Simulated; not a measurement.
## Molecular dynamics of BNH$_{3}$ClF$_{2}$ (part 1 of 3)

System: BNH$_{3}$ClF$_{2}$.
Method: RHF/def2-SVP.

It belongs to a series of runs on one base structure; here: dynamics from the highest image of the converged band. Figures and captions count atoms from 1; the log counts them from 0 in places.

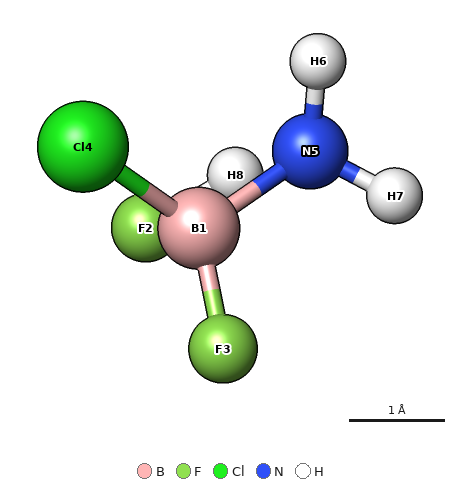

Figure 1. The input geometry (ball-and-stick view, seen at a tilt; atoms are numbered from 1 in the order of the input).

## The input
```yaml
crystal:
  periodic: [false, false, false]
  atoms:
    - { symbol: B, position_ang: [-0.072955, -0.417403, -0.005067] }
    - { symbol: F, position_ang: [-0.348302, 0.291512, 1.526973] }
    - { symbol: F, position_ang: [1.143552, -0.031228, -0.351661] }
    - { symbol: Cl, position_ang: [-1.445954, 0.036707, -1.065862] }
    - { symbol: "N", position_ang: [-0.161064, -1.748406, 0.719492] }
    - { symbol: H, position_ang: [-0.933158, -2.344702, 0.483364] }
    - { symbol: H, position_ang: [0.697646, -2.270899, 0.74454] }
    - { symbol: H, position_ang: [-0.338965, -0.795081, 1.646122] }
basis:
  gaussian: { orbitals: def2-SVP }
hamiltonian:
  xc: hf
md:
  timestep: 0.5
  n_steps: 200
  ensemble: nve
  temperature: 300.0
  initial_velocities: maxwell_boltzmann
  seed: 2577
```

Run on 1 thread of Arm Neoverse V2, 24 GiB of memory available, shared host.

Run as:
```bash
dft run input.yaml --threads 1 --pin off --max-ram 2048MiB --backend cpu --events-out ev --progress --plain --runs-dir out
```

## The program's output
```
Engine: dft, aarch64-unknown-linux-gnu
Functional definition: HF
  exchange = exact_x
  correlation = 0
946 factors; integrals over basis functions are off by at most 3.1e-4 eV
mean field evaluation 1: about -20106.7806 eV, gradient 3.6e1 eV
mean field evaluation 2: about -20106.9339 eV, gradient 3.6e1 eV
mean field evaluation 4: about -20109.6006 eV, gradient 2.7e0 eV
mean field evaluation 8: about -20109.6342 eV, gradient 2.1e-1 eV
mean field -20109.63438631 eV, -739.0154328971 hartree, gradient 4.7e-5 eV, S^2 0.000000; 0 other end points of the search recorded, 0 dependent functions left out
the calculation of the forces begins
reference -20109.63438631 eV, -739.0154328971 hartree; 25, 25 occupied and 64, 64 virtual orbitals, 946 factors
md step     0: t =     0.00 fs  T =   300.0 K  F+E_penalty+E_count = -20109.63438631 eV  E_kin = 0.232668 eV  conserved = -20109.40171831 eV  (35 SCF iters)
these checks for a lower state are left out or cut short: starts, cluster_reference, orbital_swaps, neighbouring_geometries, increment
946 factors; integrals over basis functions are off by at most 3.2e-4 eV
mean field evaluation 16: about -20109.6258 eV, gradient 1.4e-3 eV
mean field -20109.62580924 eV, -739.0151176955 hartree, gradient 6.1e-6 eV, S^2 0.000000; 0 other end points of the search recorded, 0 dependent functions left out
the calculation of the forces begins
reference -20109.62580924 eV, -739.0151176955 hartree; 25, 25 occupied and 64, 64 virtual orbitals, 946 factors
md step     1: t =     0.50 fs  T =   289.1 K  F+E_penalty+E_count = -20109.62580924 eV  E_kin = 0.224248 eV  conserved = -20109.40156158 eV  (38 SCF iters)
[... from here on the SCF iterations and repeated set-up lines of each step are left out, up to the last step ...]
md step     2: t =     1.00 fs  T =   260.6 K  F+E_penalty+E_count = -20109.60313687 eV  E_kin = 0.202107 eV  conserved = -20109.40102995 eV  (37 SCF iters)
md step     3: t =     1.50 fs  T =   224.8 K  F+E_penalty+E_count = -20109.57475989 eV  E_kin = 0.174380 eV  conserved = -20109.40037972 eV  (38 SCF iters)
md step     4: t =     2.00 fs  T =   194.4 K  F+E_penalty+E_count = -20109.55075664 eV  E_kin = 0.150791 eV  conserved = -20109.39996527 eV  (38 SCF iters)
md step     5: t =     2.50 fs  T =   177.3 K  F+E_penalty+E_count = -20109.53753010 eV  E_kin = 0.137533 eV  conserved = -20109.39999691 eV  (38 SCF iters)
md step     6: t =     3.00 fs  T =   173.1 K  F+E_penalty+E_count = -20109.53465351 eV  E_kin = 0.134267 eV  conserved = -20109.40038629 eV  (38 SCF iters)
md step     7: t =     3.50 fs  T =   174.5 K  F+E_penalty+E_count = -20109.53615420 eV  E_kin = 0.135316 eV  conserved = -20109.40083865 eV  (38 SCF iters)
md step     8: t =     4.00 fs  T =   172.6 K  F+E_penalty+E_count = -20109.53493638 eV  E_kin = 0.133856 eV  conserved = -20109.40108077 eV  (38 SCF iters)
md step     9: t =     4.50 fs  T =   162.5 K  F+E_penalty+E_count = -20109.52703902 eV  E_kin = 0.126038 eV  conserved = -20109.40100075 eV  (37 SCF iters)
md step    10: t =     5.00 fs  T =   145.5 K  F+E_penalty+E_count = -20109.51352562 eV  E_kin = 0.112880 eV  conserved = -20109.40064513 eV  (38 SCF iters)
md step    11: t =     5.50 fs  T =   128.5 K  F+E_penalty+E_count = -20109.49985997 eV  E_kin = 0.099698 eV  conserved = -20109.40016198 eV  (37 SCF iters)
md step    12: t =     6.00 fs  T =   121.0 K  F+E_penalty+E_count = -20109.49357460 eV  E_kin = 0.093824 eV  conserved = -20109.39975071 eV  (37 SCF iters)
md step    13: t =     6.50 fs  T =   130.9 K  F+E_penalty+E_count = -20109.50109330 eV  E_kin = 0.101491 eV  conserved = -20109.39960211 eV  (37 SCF iters)
md step    14: t =     7.00 fs  T =   161.1 K  F+E_penalty+E_count = -20109.52473384 eV  E_kin = 0.124919 eV  conserved = -20109.39981528 eV  (38 SCF iters)
md step    15: t =     7.50 fs  T =   207.4 K  F+E_penalty+E_count = -20109.56120659 eV  E_kin = 0.160877 eV  conserved = -20109.40032979 eV  (37 SCF iters)
md step    16: t =     8.00 fs  T =   260.0 K  F+E_penalty+E_count = -20109.60259535 eV  E_kin = 0.201658 eV  conserved = -20109.40093730 eV  (38 SCF iters)
md step    17: t =     8.50 fs  T =   307.2 K  F+E_penalty+E_count = -20109.63961496 eV  E_kin = 0.238242 eV  conserved = -20109.40137296 eV  (36 SCF iters)
md step    18: t =     9.00 fs  T =   340.8 K  F+E_penalty+E_count = -20109.66571914 eV  E_kin = 0.264281 eV  conserved = -20109.40143797 eV  (36 SCF iters)
md step    19: t =     9.50 fs  T =   359.8 K  F+E_penalty+E_count = -20109.68012893 eV  E_kin = 0.279022 eV  conserved = -20109.40110672 eV  (36 SCF iters)
md step    20: t =    10.00 fs  T =   370.8 K  F+E_penalty+E_count = -20109.68812122 eV  E_kin = 0.287549 eV  conserved = -20109.40057176 eV  (36 SCF iters)
md step    21: t =    10.50 fs  T =   384.0 K  F+E_penalty+E_count = -20109.69798282 eV  E_kin = 0.297822 eV  conserved = -20109.40016037 eV  (36 SCF iters)
md step    22: t =    11.00 fs  T =   407.3 K  F+E_penalty+E_count = -20109.71601575 eV  E_kin = 0.315892 eV  conserved = -20109.40012388 eV  (35 SCF iters)
md step    23: t =    11.50 fs  T =   441.3 K  F+E_penalty+E_count = -20109.74274791 eV  E_kin = 0.342286 eV  conserved = -20109.40046167 eV  (35 SCF iters)
md step    24: t =    12.00 fs  T =   479.6 K  F+E_penalty+E_count = -20109.77290634 eV  E_kin = 0.371956 eV  conserved = -20109.40095083 eV  (35 SCF iters)
md step    25: t =    12.50 fs  T =   512.5 K  F+E_penalty+E_count = -20109.79877279 eV  E_kin = 0.397447 eV  conserved = -20109.40132627 eV  (35 SCF iters)
md step    26: t =    13.00 fs  T =   532.4 K  F+E_penalty+E_count = -20109.81431160 eV  E_kin = 0.412887 eV  conserved = -20109.40142480 eV  (35 SCF iters)
md step    27: t =    13.50 fs  T =   537.2 K  F+E_penalty+E_count = -20109.81783411 eV  E_kin = 0.416618 eV  conserved = -20109.40121646 eV  (35 SCF iters)
md step    28: t =    14.00 fs  T =   530.9 K  F+E_penalty+E_count = -20109.81255635 eV  E_kin = 0.411776 eV  conserved = -20109.40078040 eV  (36 SCF iters)
md step    29: t =    14.50 fs  T =   522.3 K  F+E_penalty+E_count = -20109.80534201 eV  E_kin = 0.405065 eV  conserved = -20109.40027686 eV  (36 SCF iters)
md step    30: t =    15.00 fs  T =   521.2 K  F+E_penalty+E_count = -20109.80411582 eV  E_kin = 0.404208 eV  conserved = -20109.39990796 eV  (37 SCF iters)
md step    31: t =    15.50 fs  T =   534.8 K  F+E_penalty+E_count = -20109.81465384 eV  E_kin = 0.414808 eV  conserved = -20109.39984592 eV  (37 SCF iters)
md step    32: t =    16.00 fs  T =   564.5 K  F+E_penalty+E_count = -20109.83791154 eV  E_kin = 0.437765 eV  conserved = -20109.40014629 eV  (37 SCF iters)
md step    33: t =    16.50 fs  T =   604.1 K  F+E_penalty+E_count = -20109.86921393 eV  E_kin = 0.468515 eV  conserved = -20109.40069912 eV  (36 SCF iters)
md step    34: t =    17.00 fs  T =   643.1 K  F+E_penalty+E_count = -20109.90002164 eV  E_kin = 0.498765 eV  conserved = -20109.40125651 eV  (36 SCF iters)
md step    35: t =    17.50 fs  T =   670.8 K  F+E_penalty+E_count = -20109.92181388 eV  E_kin = 0.520282 eV  conserved = -20109.40153149 eV  (36 SCF iters)
md step    36: t =    18.00 fs  T =   682.3 K  F+E_penalty+E_count = -20109.93050852 eV  E_kin = 0.529167 eV  conserved = -20109.40134130 eV  (36 SCF iters)
md step    37: t =    18.50 fs  T =   681.3 K  F+E_penalty+E_count = -20109.92915603 eV  E_kin = 0.528405 eV  conserved = -20109.40075079 eV  (36 SCF iters)
md step    38: t =    19.00 fs  T =   679.1 K  F+E_penalty+E_count = -20109.92680310 eV  E_kin = 0.526702 eV  conserved = -20109.40010146 eV  (36 SCF iters)
md step    39: t =    19.50 fs  T =   687.8 K  F+E_penalty+E_count = -20109.93325933 eV  E_kin = 0.533439 eV  conserved = -20109.39982064 eV  (36 SCF iters)
md step    40: t =    20.00 fs  T =   712.5 K  F+E_penalty+E_count = -20109.95272200 eV  E_kin = 0.552623 eV  conserved = -20109.40009896 eV  (36 SCF iters)
md step    41: t =    20.50 fs  T =   748.1 K  F+E_penalty+E_count = -20109.98095356 eV  E_kin = 0.580216 eV  conserved = -20109.40073727 eV  (37 SCF iters)
md step    42: t =    21.00 fs  T =   782.5 K  F+E_penalty+E_count = -20110.00821411 eV  E_kin = 0.606893 eV  conserved = -20109.40132135 eV  (37 SCF iters)
md step    43: t =    21.50 fs  T =   804.5 K  F+E_penalty+E_count = -20110.02547403 eV  E_kin = 0.623947 eV  conserved = -20109.40152725 eV  (37 SCF iters)
md step    44: t =    22.00 fs  T =   809.9 K  F+E_penalty+E_count = -20110.02943669 eV  E_kin = 0.628155 eV  conserved = -20109.40128120 eV  (37 SCF iters)
md step    45: t =    22.50 fs  T =   803.4 K  F+E_penalty+E_count = -20110.02382390 eV  E_kin = 0.623095 eV  conserved = -20109.40072841 eV  (37 SCF iters)
md step    46: t =    23.00 fs  T =   795.6 K  F+E_penalty+E_count = -20110.01719932 eV  E_kin = 0.617073 eV  conserved = -20109.40012653 eV  (37 SCF iters)
md step    47: t =    23.50 fs  T =   798.3 K  F+E_penalty+E_count = -20110.01891198 eV  E_kin = 0.619165 eV  conserved = -20109.39974686 eV  (37 SCF iters)
md step    48: t =    24.00 fs  T =   818.8 K  F+E_penalty+E_count = -20110.03481477 eV  E_kin = 0.635038 eV  conserved = -20109.39977677 eV  (37 SCF iters)
md step    49: t =    24.50 fs  T =   856.3 K  F+E_penalty+E_count = -20110.06436572 eV  E_kin = 0.664139 eV  conserved = -20109.40022710 eV  (37 SCF iters)
md step    50: t =    25.00 fs  T =   902.1 K  F+E_penalty+E_count = -20110.10055055 eV  E_kin = 0.699658 eV  conserved = -20109.40089216 eV  (37 SCF iters)
md step    51: t =    25.50 fs  T =   943.5 K  F+E_penalty+E_count = -20110.13314483 eV  E_kin = 0.731721 eV  conserved = -20109.40142336 eV  (38 SCF iters)
md step    52: t =    26.00 fs  T =   970.4 K  F+E_penalty+E_count = -20110.15411846 eV  E_kin = 0.752614 eV  conserved = -20109.40150423 eV  (37 SCF iters)
md step    53: t =    26.50 fs  T =   981.7 K  F+E_penalty+E_count = -20110.16242094 eV  E_kin = 0.761364 eV  conserved = -20109.40105708 eV  (37 SCF iters)
md step    54: t =    27.00 fs  T =   986.0 K  F+E_penalty+E_count = -20110.16501443 eV  E_kin = 0.764665 eV  conserved = -20109.40034940 eV  (37 SCF iters)
md step    55: t =    27.50 fs  T =   996.5 K  F+E_penalty+E_count = -20110.17269665 eV  E_kin = 0.772834 eV  conserved = -20109.39986274 eV  (37 SCF iters)
md step    56: t =    28.00 fs  T =  1022.4 K  F+E_penalty+E_count = -20110.19284769 eV  E_kin = 0.792903 eV  conserved = -20109.39994488 eV  (37 SCF iters)
md step    57: t =    28.50 fs  T =  1062.1 K  F+E_penalty+E_count = -20110.22427531 eV  E_kin = 0.823747 eV  conserved = -20109.40052806 eV  (37 SCF iters)
md step    58: t =    29.00 fs  T =  1105.0 K  F+E_penalty+E_count = -20110.25819768 eV  E_kin = 0.856991 eV  conserved = -20109.40120638 eV  (37 SCF iters)
md step    59: t =    29.50 fs  T =  1138.1 K  F+E_penalty+E_count = -20110.28425767 eV  E_kin = 0.882679 eV  conserved = -20109.40157849 eV  (36 SCF iters)
md step    60: t =    30.00 fs  T =  1154.2 K  F+E_penalty+E_count = -20110.29661890 eV  E_kin = 0.895117 eV  conserved = -20109.40150225 eV  (37 SCF iters)
md step    61: t =    30.50 fs  T =  1154.3 K  F+E_penalty+E_count = -20110.29630740 eV  E_kin = 0.895216 eV  conserved = -20109.40109118 eV  (37 SCF iters)
md step    62: t =    31.00 fs  T =  1146.3 K  F+E_penalty+E_count = -20110.28962169 eV  E_kin = 0.889046 eV  conserved = -20109.40057521 eV  (37 SCF iters)
md step    63: t =    31.50 fs  T =  1140.3 K  F+E_penalty+E_count = -20110.28458896 eV  E_kin = 0.884408 eV  conserved = -20109.40018061 eV  (37 SCF iters)
md step    64: t =    32.00 fs  T =  1144.1 K  F+E_penalty+E_count = -20110.28737927 eV  E_kin = 0.887319 eV  conserved = -20109.40006029 eV  (38 SCF iters)
md step    65: t =    32.50 fs  T =  1160.0 K  F+E_penalty+E_count = -20110.29988311 eV  E_kin = 0.899636 eV  conserved = -20109.40024710 eV  (38 SCF iters)
md step    66: t =    33.00 fs  T =  1184.4 K  F+E_penalty+E_count = -20110.31921985 eV  E_kin = 0.918584 eV  conserved = -20109.40063551 eV  (38 SCF iters)
md step    67: t =    33.50 fs  T =  1209.9 K  F+E_penalty+E_count = -20110.33940213 eV  E_kin = 0.938372 eV  conserved = -20109.40103041 eV  (36 SCF iters)
md step    68: t =    34.00 fs  T =  1228.9 K  F+E_penalty+E_count = -20110.35436028 eV  E_kin = 0.953109 eV  conserved = -20109.40125163 eV  (38 SCF iters)
md step    69: t =    34.50 fs  T =  1237.2 K  F+E_penalty+E_count = -20110.36074656 eV  E_kin = 0.959534 eV  conserved = -20109.40121230 eV  (37 SCF iters)
md step    70: t =    35.00 fs  T =  1235.7 K  F+E_penalty+E_count = -20110.35930924 eV  E_kin = 0.958382 eV  conserved = -20109.40092698 eV  (37 SCF iters)
md step    71: t =    35.50 fs  T =  1230.2 K  F+E_penalty+E_count = -20110.35461330 eV  E_kin = 0.954105 eV  conserved = -20109.40050815 eV  (37 SCF iters)
md step    72: t =    36.00 fs  T =  1228.8 K  F+E_penalty+E_count = -20110.35315886 eV  E_kin = 0.952987 eV  conserved = -20109.40017207 eV  (37 SCF iters)
md step    73: t =    36.50 fs  T =  1237.7 K  F+E_penalty+E_count = -20110.36003065 eV  E_kin = 0.959890 eV  conserved = -20109.40014115 eV  (37 SCF iters)
md step    74: t =    37.00 fs  T =  1257.4 K  F+E_penalty+E_count = -20110.37563135 eV  E_kin = 0.975179 eV  conserved = -20109.40045226 eV  (38 SCF iters)
md step    75: t =    37.50 fs  T =  1282.0 K  F+E_penalty+E_count = -20110.39517863 eV  E_kin = 0.994273 eV  conserved = -20109.40090550 eV  (38 SCF iters)
md step    76: t =    38.00 fs  T =  1302.8 K  F+E_penalty+E_count = -20110.41166366 eV  E_kin = 1.010428 eV  conserved = -20109.40123585 eV  (38 SCF iters)
md step    77: t =    38.50 fs  T =  1313.2 K  F+E_penalty+E_count = -20110.41981212 eV  E_kin = 1.018502 eV  conserved = -20109.40131014 eV  (38 SCF iters)
md step    78: t =    39.00 fs  T =  1311.4 K  F+E_penalty+E_count = -20110.41822818 eV  E_kin = 1.017075 eV  conserved = -20109.40115304 eV  (38 SCF iters)
md step    79: t =    39.50 fs  T =  1300.1 K  F+E_penalty+E_count = -20110.40917942 eV  E_kin = 1.008318 eV  conserved = -20109.40086094 eV  (37 SCF iters)
md step    80: t =    40.00 fs  T =  1285.0 K  F+E_penalty+E_count = -20110.39716255 eV  E_kin = 0.996626 eV  conserved = -20109.40053670 eV  (38 SCF iters)
md step    81: t =    40.50 fs  T =  1272.6 K  F+E_penalty+E_count = -20110.38727959 eV  E_kin = 0.987013 eV  conserved = -20109.40026636 eV  (38 SCF iters)
md step    82: t =    41.00 fs  T =  1268.2 K  F+E_penalty+E_count = -20110.38373688 eV  E_kin = 0.983586 eV  conserved = -20109.40015084 eV  (38 SCF iters)
md step    83: t =    41.50 fs  T =  1273.9 K  F+E_penalty+E_count = -20110.38828059 eV  E_kin = 0.988004 eV  conserved = -20109.40027622 eV  (28 SCF iters)
md step    84: t =    42.00 fs  T =  1287.1 K  F+E_penalty+E_count = -20110.39886339 eV  E_kin = 0.998203 eV  conserved = -20109.40066001 eV  (37 SCF iters)
md step    85: t =    42.50 fs  T =  1300.2 K  F+E_penalty+E_count = -20110.40952079 eV  E_kin = 1.008369 eV  conserved = -20109.40115189 eV  (38 SCF iters)
md step    86: t =    43.00 fs  T =  1304.0 K  F+E_penalty+E_count = -20110.41278636 eV  E_kin = 1.011335 eV  conserved = -20109.40145089 eV  (38 SCF iters)
md step    87: t =    43.50 fs  T =  1293.4 K  F+E_penalty+E_count = -20110.40435184 eV  E_kin = 1.003074 eV  conserved = -20109.40127804 eV  (38 SCF iters)
md step    88: t =    44.00 fs  T =  1271.9 K  F+E_penalty+E_count = -20110.38709774 eV  E_kin = 0.986444 eV  conserved = -20109.40065416 eV  (37 SCF iters)
md step    89: t =    44.50 fs  T =  1251.5 K  F+E_penalty+E_count = -20110.37061082 eV  E_kin = 0.970647 eV  conserved = -20109.39996402 eV  (37 SCF iters)
md step    90: t =    45.00 fs  T =  1245.2 K  F+E_penalty+E_count = -20110.36537342 eV  E_kin = 0.965689 eV  conserved = -20109.39968417 eV  (27 SCF iters)
```

The run behind this (8 atoms in its input) took 3.8 min of wall time on one thread of Arm Neoverse V2. The machine was shared, so the time is rough. The program was a development build.
